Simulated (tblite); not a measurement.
**Geometry relaxation, with input and output: C6H11BO2Si (part 1 of 4)**

C6H11BO2Si, computed with GFN2-xTB geometry optimisation, gas phase (tblite 0.8.0).

It belongs to a series of runs on one base structure; here: O inserted into a C-C bond.

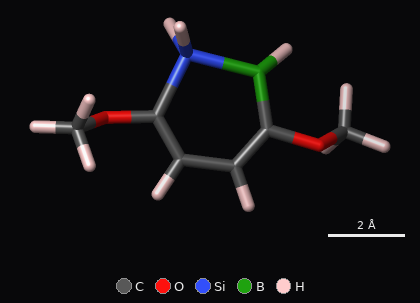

Fig. 1: The input geometry (stick view, seen at a tilt).

## Summary

- outcome: converged
- total energy: −802.2435 eV
- hardware: 1 CPU thread, shared host
- wall time: 2 s
- peak memory: 0.18 GiB

## Input file
```
{"job": {"kind": "relax", "xc": "GFN2-xTB", "basis": "xTB"}, "charge": 0, "multiplicity": 1}
C     -3.743500     0.231500     0.503600
O     -2.642700     1.036600     0.825500
C     -1.356300     0.488100     0.528000
C     -0.658900     1.156000    -0.339000
C      0.659800     0.786500    -0.787200
C      1.343900    -0.267100    -0.419800
O      2.584100    -0.457000    -0.958500
C      3.763100     0.238000    -0.645000
Si     0.750800    -1.511200     0.803200
B     -1.012100    -0.820400     1.267500
H     -4.648100     0.839800     0.828400
H     -3.782900     0.019600    -0.585600
H     -3.771100    -0.753600     1.028000
H     -1.075900     2.076900    -0.763100
H      1.133600     1.451900    -1.522000
H      4.654900    -0.060000    -1.171200
H      3.537100     1.322300    -0.786900
H      3.903900     0.110400     0.463400
H      1.591500    -1.449200     2.008900
H      0.700600    -2.855900     0.254900
H     -1.940700    -1.566300     1.407500
```

The first line tells a small driver script what to run in tblite; the rest is the geometry in Å.

Launch command:
```bash
OMP_NUM_THREADS=1 python <driver script> task.json out
```

## The program's output
```
step      E/eV     max force
  0    -800.88377    4.334
  1    -801.29078    2.577
  2    -801.46213    1.041
  3    -801.57315    0.706
  4    -801.62015    0.670
  5    -801.66624    0.400
  6    -801.68852    0.273
  7    -801.70757    0.277
  8    -801.72362    0.391
  9    -801.74285    0.286
 10    -801.75944    0.295
 11    -801.77233    0.216
 12    -801.78367    0.242
 13    -801.79573    0.246
 14    -801.80641    0.244
 15    -801.81522    0.237
 16    -801.82406    0.214
 17    -801.83497    0.239
 18    -801.84680    0.262
 19    -801.85574    0.204
 20    -801.86111    0.187
 21    -801.86550    0.169
 22    -801.87117    0.218
 23    -801.87773    0.206
 24    -801.88369    0.170
 25    -801.88842    0.173
 26    -801.89286    0.154
 27    -801.89802    0.192
 28    -801.90368    0.147
 29    -801.90942    0.168
 30    -801.91571    0.207
 31    -801.92301    0.225
 32    -801.93084    0.204
 33    -801.93779    0.190
 34    -801.94453    0.211
 35    -801.95176    0.227
 36    -801.96278    0.253
 37    -801.97168    0.201
 38    -801.98027    0.206
 39    -801.98666    0.215
 40    -801.99388    0.215
 41    -802.00239    0.265
 42    -802.01406    0.289
 43    -802.02549    0.268
 44    -802.03517    0.268
 45    -802.04720    0.349
 46    -802.05750    0.366
 47    -802.06455    0.328
 48    -802.07329    0.206
 49    -802.08230    0.227
 50    -802.09334    0.242
 51    -802.10491    0.179
 52    -802.11000    0.151
 53    -802.11438    0.142
 54    -802.11922    0.177
 55    -802.12291    0.177
 56    -802.12718    0.163
 57    -802.13188    0.199
 58    -802.13853    0.197
 59    -802.14560    0.168
 60    -802.15116    0.212
 61    -802.15383    0.168
 62    -802.15829    0.139
 63    -802.16322    0.149
 64    -802.16744    0.147
 65    -802.17061    0.148
 66    -802.17368    0.143
 67    -802.17644    0.138
 68    -802.18021    0.140
 69    -802.18446    0.152
 70    -802.19035    0.180
 71    -802.19814    0.173
 72    -802.20554    0.143
 73    -802.20979    0.144
 74    -802.21202    0.137
 75    -802.21420    0.115
 76    -802.21686    0.105
 77    -802.22036    0.129
 78    -802.22463    0.131
 79    -802.22766    0.117
 80    -802.22961    0.099
 81    -802.23124    0.077
 82    -802.23250    0.060
 83    -802.23348    0.065
 84    -802.23408    0.062
 85    -802.23453    0.045
 86    -802.23499    0.048
 87    -802.23551    0.047
 88    -802.23608    0.072
 89    -802.23675    0.074
 90    -802.23751    0.061
 91    -802.23822    0.055
 92    -802.23868    0.032
 93    -802.23890    0.032
 94    -802.23905    0.027
 95    -802.23922    0.026
 96    -802.23941    0.030
 97    -802.23959    0.029
 98    -802.23975    0.024
 99    -802.23991    0.024
100    -802.24006    0.025
101    -802.24021    0.030
102    -802.24033    0.033
103    -802.24043    0.022
104    -802.24049    0.017
105    -802.24054    0.017
106    -802.24058    0.017
107    -802.24062    0.015
108    -802.24067    0.015
109    -802.24073    0.016
110    -802.24079    0.022
111    -802.24086    0.026
112    -802.24094    0.022
113    -802.24103    0.026
114    -802.24111    0.025
115    -802.24119    0.020
116    -802.24128    0.020
117    -802.24135    0.020
118    -802.24142    0.018
119    -802.24148    0.018
120    -802.24154    0.022
121    -802.24164    0.024
122    -802.24175    0.027
123    -802.24186    0.024
124    -802.24197    0.026
125    -802.24208    0.030
126    -802.24223    0.032
127    -802.24241    0.029
128    -802.24259    0.030
129    -802.24276    0.032
130    -802.24290    0.031
131    -802.24305    0.027
132    -802.24319    0.025
133    -802.24329    0.022
134    -802.24336    0.016
135    -802.24341    0.016
136    -802.24345    0.013
137    -802.24347    0.011
138    -802.24350    0.010
```

## Trajectory as extended XYZ (Å, eV, eV/Å), 39 of the 139 frames kept, from step=0 to step=138
```
21
Properties=species:S:1:pos:R:3:forces:R:3 step=0 energy=-800.88377
C    -3.7435    0.2315    0.5036   -0.9750   0.2030   0.2520
O    -2.6427    1.0366    0.8255    0.1850   0.0240  -0.1460
C    -1.3563    0.4881    0.5280   -2.9050  -1.5230   2.8330
C    -0.6589    1.1560   -0.3390    1.9390   1.7680  -2.1980
C     0.6598    0.7865   -0.7872   -0.8970   2.2460  -0.7860
C     1.3439   -0.2671   -0.4198    1.6170  -0.3610   0.0790
O     2.5841   -0.4570   -0.9585    1.0690  -1.9890  -1.4070
C     3.7631    0.2380   -0.6450   -1.4700   1.6830   2.0550
Si    0.7508   -1.5112    0.8032   -0.8320  -0.3650   1.5600
B    -1.0121   -0.8204    1.2675   -0.4690  -0.7820  -1.4060
H    -4.6481    0.8398    0.8284    0.9710  -0.7620  -0.4970
H    -3.7829    0.0196   -0.5856   -0.0880   0.2080   0.3790
H    -3.7711   -0.7536    1.0280    0.0610   0.6880  -0.1630
H    -1.0759    2.0769   -0.7631    0.0880  -0.3750  -0.0100
H     1.1336    1.4519   -1.5220   -0.2570  -0.0410   0.2790
H     4.6549   -0.0600   -1.1712   -0.3400  -0.3830  -0.3730
H     3.5371    1.3223   -0.7869    0.6060  -0.2900  -0.0900
H     3.9039    0.1104    0.4634    0.3840   0.0720  -0.6110
H     1.5915   -1.4492    2.0089    0.4960  -0.1680  -0.1080
H     0.7006   -2.8559    0.2549    0.2480  -0.2430  -0.1820
H    -1.9407   -1.5663    1.4075    0.5680   0.3880   0.5420
21
Properties=species:S:1:pos:R:3:forces:R:3 step=4 energy=-801.62015
C    -3.7636    0.2373    0.5060    0.0360   0.1300  -0.0010
O    -2.6639    1.0513    0.8183    0.0400   0.2420  -0.0310
C    -1.4113    0.4887    0.5643   -0.2390  -0.1570   0.0370
C    -0.6455    1.1650   -0.3302    0.5690   0.2160  -0.2800
C     0.6813    0.8208   -0.7907    0.0110   0.1080   0.0920
C     1.3955   -0.2647   -0.4340    0.0620  -0.4000   0.0390
O     2.6353   -0.5418   -1.0063   -0.1710   0.1890   0.2930
C     3.7211    0.2689   -0.6021   -0.1510  -0.0290   0.0190
Si    0.7218   -1.5174    0.8604    0.3060   0.0960  -0.2870
B    -1.0511   -0.8628    1.1687   -0.2040  -0.0370  -0.3920
H    -4.6260    0.8136    0.8068   -0.3300   0.0960  -0.0060
H    -3.7940    0.0345   -0.5660   -0.0880   0.0090  -0.1890
H    -3.7684   -0.7177    1.0280    0.0380  -0.0500   0.1650
H    -1.0776    2.0662   -0.7730    0.1190  -0.2380   0.0670
H     1.1272    1.4805   -1.5330   -0.1670   0.1000   0.0940
H     4.5888   -0.0637   -1.1657   -0.0060  -0.0590  -0.1190
H     3.5589    1.3363   -0.7931   -0.0990  -0.0760   0.0200
H     3.9250    0.1161    0.4639   -0.0380   0.0870   0.0340
H     1.6375   -1.4646    2.0091    0.2470  -0.1180  -0.0450
H     0.7244   -2.8648    0.2473    0.2370   0.1090   0.0600
H    -1.9243   -1.5648    1.4619   -0.1720  -0.2170   0.4300
21
Properties=species:S:1:pos:R:3:forces:R:3 step=7 energy=-801.70757
C    -3.7703    0.2532    0.5053   -0.1150   0.0870  -0.0100
O    -2.6696    1.0799    0.8060    0.0570  -0.0880  -0.2310
C    -1.4267    0.4884    0.5493    0.0540  -0.1720  -0.1640
C    -0.6146    1.1652   -0.3225   -0.2060  -0.1440   0.0920
C     0.7041    0.8242   -0.7775   -0.0790  -0.0300   0.0130
C     1.4016   -0.2844   -0.4404   -0.1430   0.2370  -0.0140
O     2.6357   -0.5513   -0.9888    0.0250  -0.0600   0.0720
C     3.7067    0.2701   -0.5953    0.1260   0.0210  -0.0120
Si    0.7368   -1.5096    0.8510   -0.1730  -0.0590   0.0720
B    -1.0857   -0.8908    1.1010    0.0440  -0.1460   0.1790
H    -4.6547    0.8154    0.7982   -0.0410   0.0250  -0.0270
H    -3.8073    0.0419   -0.5737   -0.0370   0.0250   0.0950
H    -3.7620   -0.7030    1.0436    0.0440   0.2130  -0.0230
H    -1.0627    2.0452   -0.7722    0.1620   0.1100   0.0060
H     1.1113    1.5018   -1.5256    0.0670  -0.0110   0.1410
H     4.5620   -0.0689   -1.1737    0.1010  -0.0170  -0.0570
H     3.5496    1.3360   -0.7926   -0.1620  -0.0440   0.0100
H     3.9257    0.1286    0.4710   -0.0530   0.0650  -0.0150
H     1.6792   -1.4834    1.9991   -0.0070  -0.0380  -0.2220
H     0.7635   -2.8563    0.2513    0.2380  -0.0040   0.0030
H    -1.9314   -1.5850    1.5270    0.0990   0.0300   0.0900
21
Properties=species:S:1:pos:R:3:forces:R:3 step=11 energy=-801.77233
C    -3.7929    0.2851    0.4991    0.0230  -0.0560  -0.0560
O    -2.6639    1.0851    0.7468   -0.0870   0.0080   0.0230
C    -1.4446    0.4396    0.5088   -0.1250   0.0040   0.0000
C    -0.6185    1.1445   -0.3195    0.0760   0.0260  -0.1910
C     0.7003    0.8300   -0.7665    0.1260  -0.1010   0.0180
C     1.3913   -0.2783   -0.4350    0.0970  -0.0990   0.0840
O     2.6335   -0.5672   -0.9506    0.0250  -0.1050   0.0060
C     3.7118    0.2706   -0.5969   -0.1540  -0.0170  -0.0080
Si    0.7215   -1.5162    0.8443    0.0340  -0.1020  -0.1060
B    -1.1061   -0.9329    1.0936   -0.0260   0.1680   0.1340
H    -4.6886    0.8323    0.7882    0.1350   0.1460   0.0220
H    -3.8341    0.0502   -0.5686   -0.1710  -0.0620  -0.1070
H    -3.7504   -0.6502    1.0573   -0.0910  -0.0540   0.0680
H    -1.0170    2.0520   -0.7615   -0.1010   0.0390   0.1530
H     1.1160    1.5229   -1.4875    0.1130   0.1060   0.0160
H     4.5637   -0.0725   -1.1892   -0.0940   0.1140   0.1180
H     3.5052    1.3261   -0.7937    0.0200   0.0180  -0.0990
H     3.9190    0.1542    0.4740    0.1240   0.0130  -0.0340
H     1.7116   -1.5052    1.9404   -0.0030   0.0610  -0.0150
H     0.8544   -2.8535    0.2528    0.1040  -0.1020  -0.0810
H    -1.9212   -1.5996    1.6040   -0.0260  -0.0080   0.0540
21
Properties=species:S:1:pos:R:3:forces:R:3 step=15 energy=-801.81522
C    -3.8111    0.2927    0.4843   -0.0530  -0.0070   0.0270
O    -2.6735    1.0841    0.7044    0.0580  -0.0660  -0.1020
C    -1.4635    0.4175    0.4739    0.1680   0.0480   0.0670
C    -0.6162    1.1253   -0.3404    0.0560   0.0300   0.1450
C     0.7181    0.8229   -0.7608   -0.0110   0.0210   0.0350
C     1.3983   -0.2928   -0.4224   -0.1360  -0.0230  -0.1930
O     2.6390   -0.6002   -0.9202    0.0290   0.0200   0.1170
C     3.6928    0.2725   -0.5970    0.1050   0.0650   0.0200
Si    0.7095   -1.5462    0.8233   -0.0230  -0.0440   0.0090
B    -1.1173   -0.9310    1.1196    0.0520  -0.0750  -0.1470
H    -4.6784    0.8770    0.7859    0.0220   0.0570   0.0010
H    -3.8913    0.0400   -0.5816   -0.0840  -0.0570   0.0690
H    -3.7674   -0.6246    1.0762   -0.1340  -0.0350  -0.0550
H    -1.0077    2.0654   -0.7223   -0.0140  -0.0890  -0.0020
H     1.1473    1.5491   -1.4490    0.0660  -0.0830   0.1030
H     4.5514   -0.0507   -1.1791    0.0590  -0.0050  -0.0980
H     3.4751    1.3212   -0.8171   -0.0680  -0.0180  -0.0360
H     3.9387    0.1761    0.4677   -0.0220   0.0630   0.0200
H     1.7269   -1.5036    1.8972   -0.0540   0.0520   0.0470
H     0.9363   -2.8758    0.2336   -0.0420  -0.0210  -0.0520
H    -1.9160   -1.6018    1.6647    0.0270   0.1660   0.0270
21
Properties=species:S:1:pos:R:3:forces:R:3 step=18 energy=-801.84680
C    -3.8328    0.2954    0.4762    0.0890   0.0500   0.0160
O    -2.6712    1.0719    0.6548   -0.0240  -0.1560  -0.0590
C    -1.4511    0.4070    0.4612   -0.1150  -0.2090   0.1080
C    -0.5960    1.1198   -0.3369   -0.1090   0.0130   0.1490
C     0.7329    0.8209   -0.7489    0.0180  -0.0150   0.0790
C     1.3835   -0.3198   -0.4445    0.1630  -0.0520   0.0180
O     2.6466   -0.6213   -0.8709    0.0960  -0.0950  -0.0080
C     3.6928    0.2842   -0.5955   -0.0090  -0.0530  -0.1050
Si    0.7021   -1.5799    0.7995   -0.0180  -0.0150   0.0160
B    -1.1164   -0.9384    1.1150    0.0370  -0.1210  -0.0620
H    -4.6648    0.9278    0.7860    0.0040  -0.0570  -0.0140
H    -3.9568    0.0185   -0.5830    0.0050   0.0210   0.1560
H    -3.8103   -0.6161    1.0832   -0.0690   0.0910  -0.0520
H    -1.0058    2.0584   -0.6889    0.0630   0.0820  -0.1530
H     1.1872    1.5569   -1.3981    0.1190   0.1080  -0.0300
H     4.5517   -0.0316   -1.1879   -0.0560  -0.0080  -0.0360
H     3.4387    1.3144   -0.8446   -0.0250   0.0710   0.0170
H     3.9530    0.2078    0.4655    0.0080   0.1340   0.0370
H     1.7260   -1.4897    1.8739   -0.1220   0.0340  -0.0140
H     0.9914   -2.8985    0.2071   -0.1030   0.0050   0.0020
H    -1.9096   -1.5709    1.7173    0.0450   0.1720  -0.0630
21
Properties=species:S:1:pos:R:3:forces:R:3 step=22 energy=-801.87117
C    -3.8451    0.3016    0.4751   -0.0870  -0.0450   0.0240
O    -2.6695    1.0467    0.6180    0.0390   0.0520   0.0820
C    -1.4531    0.3762    0.4507    0.0880   0.0860  -0.1800
C    -0.5851    1.1131   -0.3189    0.1040  -0.0650  -0.1240
C     0.7531    0.8184   -0.7265    0.0660   0.0140   0.0350
C     1.3956   -0.3394   -0.4507   -0.0070   0.0720   0.0800
O     2.6660   -0.6489   -0.8388   -0.0130   0.0640  -0.0130
C     3.6898    0.2907   -0.6039    0.0280   0.0670   0.0240
Si    0.6970   -1.6051    0.7778   -0.0270   0.0020  -0.0360
B    -1.1122   -0.9628    1.0996   -0.0400   0.0530  -0.0150
H    -4.6581    0.9558    0.7846   -0.0340   0.0150   0.0200
H    -4.0027    0.0063   -0.5681    0.0160  -0.0040  -0.0810
H    -3.8507   -0.5994    1.0888    0.0050  -0.0560   0.1070
H    -0.9877    2.0565   -0.6866    0.1030  -0.1070   0.0270
H     1.2267    1.5735   -1.3538   -0.0490  -0.0510   0.1360
H     4.5434   -0.0196   -1.2026    0.0310   0.0110  -0.0350
H     3.4089    1.3144   -0.8619   -0.0190  -0.0390  -0.0490
H     3.9639    0.2570    0.4600    0.0080   0.0570  -0.0790
H     1.7042   -1.4751    1.8574   -0.0630  -0.0010   0.0580
H     1.0107   -2.9152    0.1898   -0.0840  -0.0600  -0.0040
H    -1.9039   -1.5277    1.7507   -0.0640  -0.0660   0.0220
21
Properties=species:S:1:pos:R:3:forces:R:3 step=25 energy=-801.88842
C    -3.8599    0.2989    0.4791    0.0320  -0.0050   0.0140
O    -2.6650    1.0274    0.6054   -0.0250   0.0260  -0.0680
C    -1.4496    0.3556    0.4176   -0.0340   0.0330   0.0550
C    -0.5649    1.0978   -0.3243   -0.0480  -0.0380  -0.0540
C     0.7817    0.8152   -0.6991   -0.0280  -0.0030   0.0020
C     1.4162   -0.3464   -0.4347   -0.0350  -0.0390  -0.0340
O     2.6833   -0.6605   -0.8185    0.0220   0.0870   0.0590
C     3.6903    0.3019   -0.6156    0.0830   0.0760  -0.0270
Si    0.6895   -1.6248    0.7535   -0.1170  -0.0390   0.1220
B    -1.1134   -0.9730    1.0887   -0.1150   0.0140  -0.0590
H    -4.6571    0.9761    0.7876    0.0300  -0.0180  -0.0060
H    -4.0320   -0.0024   -0.5634    0.0420   0.0000   0.0420
H    -3.8835   -0.5937    1.1101    0.0450   0.0150   0.0160
H    -0.9535    2.0435   -0.6891    0.0330   0.0190   0.0050
H     1.2559    1.5845   -1.2996    0.0530   0.0300   0.0420
H     4.5397   -0.0068   -1.2191    0.0800   0.0370  -0.0360
H     3.3841    1.3123   -0.8842   -0.0180   0.0350  -0.1500
H     3.9758    0.3111    0.4424    0.0460  -0.0400   0.0230
H     1.6649   -1.4616    1.8569   -0.0240  -0.0660   0.0720
H     0.9990   -2.9389    0.1768   -0.0400  -0.0520  -0.0090
H    -1.9104   -1.4992    1.7700    0.0190  -0.0710  -0.0100
```

Hardware: one thread of AMD EPYC 7R43. The machine was shared with other jobs.
